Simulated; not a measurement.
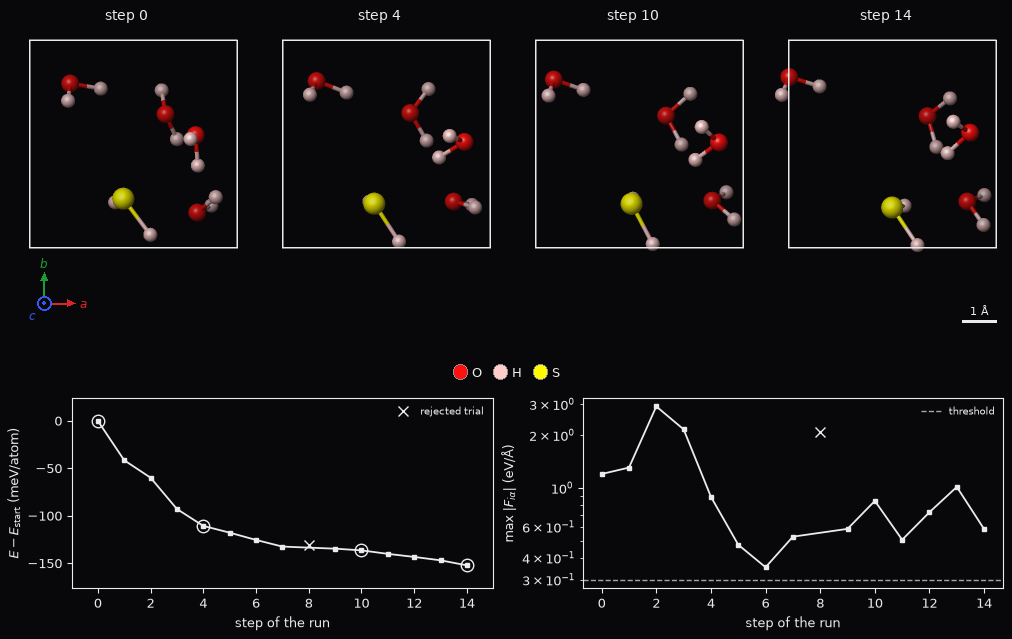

Frames of a relaxation of an amorphous cell of composition H$_{10}$SO$_{4}$, marked on the history of the run. The picture is a ball-and-stick view of the cell of the calculation, seen along the c axis.

The cell holds 4 H2O + 1 SH2. The run prepares the start of a later molecular dynamics calculation, from a guessed geometry.

Computed with DFT PBE-D3(BJ), scalar-relativistic, plane waves, PAW. (plane-wave cutoff 420 eV; k-point mesh 1 × 1 × 1; occupations fermi dirac; smearing width 0.05 eV; no spin polarisation; atoms relaxed in a fixed cell; force threshold 0.3 eV/Å; at most 15 steps)

**Describe the path.**

The relaxation stopped without meeting its thresholds, so the last structure isn't shown to be converged. It used up its limit of 15 steps. Over 13 accepted moves (14 points after the start) the energy falls by 152 meV per atom. Largest force component: 1.2 eV/Å at the start, 0.58 eV/Å at the end. The line search rejected the trial step at point 8 of the run, counted from 0. An H atom moves most: 1.50 Å roughly along [−2 0 1]. Largest moves by element: H 1.50 Å, O 1.36 Å, S 0.40 Å. The lattice vectors keep their values. Near-neighbour distances that change, for instance: H–O 0.969 → 0.995 Å, H–S 1.339 → 1.358 Å, H–O 0.969 → 0.973 Å. Bond angles that change, for instance: H–O–H 104.0° → 107.7°, H–O–H 104.0° → 101.3°, H–S–H 93.3° → 90.8°. Cost: 13 s on 1 thread of Intel(R) Xeon(R) Platinum 8488C (Sapphire Rapids), on a shared host, peak memory 0.4 GiB. From step 0 to 4: an O atom moves most (0.57 Å), energy −111 meV per atom. From step 4 to 10: an H atom moves most (0.64 Å), energy −25.7 meV per atom. From step 10 to 14: an H atom moves most (0.64 Å), energy −15.8 meV per atom.

| step | E − E(0), meV/atom | largest force component, eV/Å | note |
| --- | --- | --- | --- |
| 0 | 0.00 | 1.2013 |  |
| 1 | -41.49 | 1.3069 |  |
| 2 | -59.83 | 2.9147 |  |
| 3 | -92.81 | 2.1579 |  |
| 4 | -110.58 | 0.8906 |  |
| 5 | -117.68 | 0.4751 |  |
| 6 | -125.36 | 0.3536 |  |
| 7 | -132.34 | 0.5281 |  |
| 8 | -130.41 | 2.0801 | rejected |
| 9 | -134.56 | 0.5850 |  |
| 10 | -136.32 | 0.8443 |  |
| 11 | -140.01 | 0.5073 |  |
| 12 | -143.24 | 0.7281 |  |
| 13 | -146.81 | 1.0143 |  |
| 14 | -152.11 | 0.5831 |  |

Limits of the set-up: the periodic images lie only 6.2 Å apart, so the values are limited by the cell's size.
